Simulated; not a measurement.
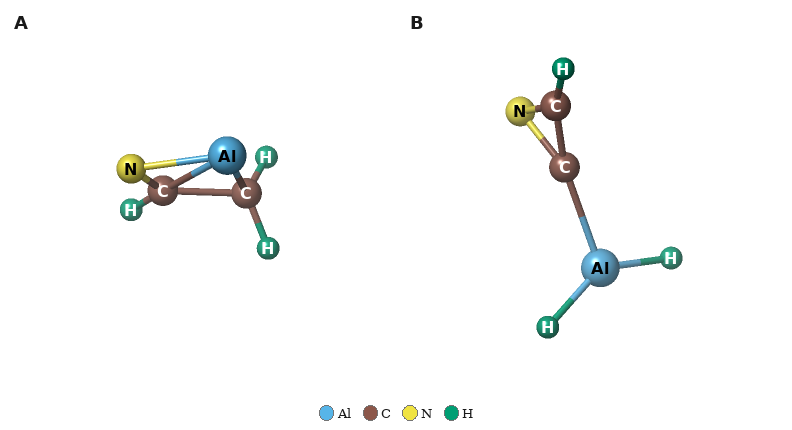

2 stationary structures of one formula. The species has charge +1 and is a spin singlet. Geometries: PBE0-D4/def2-TZVP. Electronic energies: r2SCAN-D4/def2-TZVPP, without zero-point energy. No frequency run is at hand to confirm each as a minimum. Each is one conformer, not always the lowest.

**Which structure is the most stable?**

A is lowest (Cs); B lies 177.3 kJ/mol above it (Cs).

Give E(B) − E(A) in kJ/mol at these levels too: PBE0-D4/def2-TZVP; PBE-D4/def2-TZVPP; PBE0-D4/def2-TZVPP; B3LYP-D4/def2-TZVPP; r2SCAN-D4/def2-TZVPP; RHF-CCSD(T) (frozen core)/def2-TZVPP; ωB97M-V/def2-TZVPP.

```json
{"level": "PBE0-D4/def2-TZVP", "E(B) − E(A) (kJ/mol)": "+164.5"}
{"level": "PBE-D4/def2-TZVPP", "E(B) − E(A) (kJ/mol)": "+192.0"}
{"level": "PBE0-D4/def2-TZVPP", "E(B) − E(A) (kJ/mol)": "+166.0"}
{"level": "B3LYP-D4/def2-TZVPP", "E(B) − E(A) (kJ/mol)": "+157.4"}
{"level": "r2SCAN-D4/def2-TZVPP", "E(B) − E(A) (kJ/mol)": "+177.3"}
{"level": "RHF-CCSD(T) (frozen core)/def2-TZVPP", "E(B) − E(A) (kJ/mol)": "+154.2"}
{"level": "ωB97M-V/def2-TZVPP", "E(B) − E(A) (kJ/mol)": "+144.9"}
```

Run times: 14 timed runs behind this (inputs of 7 atoms) needed 1.6 to 35 s of wall time each (median 3.4 s), on 2 threads of Arm Neoverse V2. Of these: PBE-D4/def2-TZVPP (2 runs), 1.6 to 1.8 s each; PBE0-D4/def2-TZVP relaxation, 35 s. The times give a sense of scale, and aren't a controlled comparison. The hosts were shared, so the times are rough. The program was a development build.
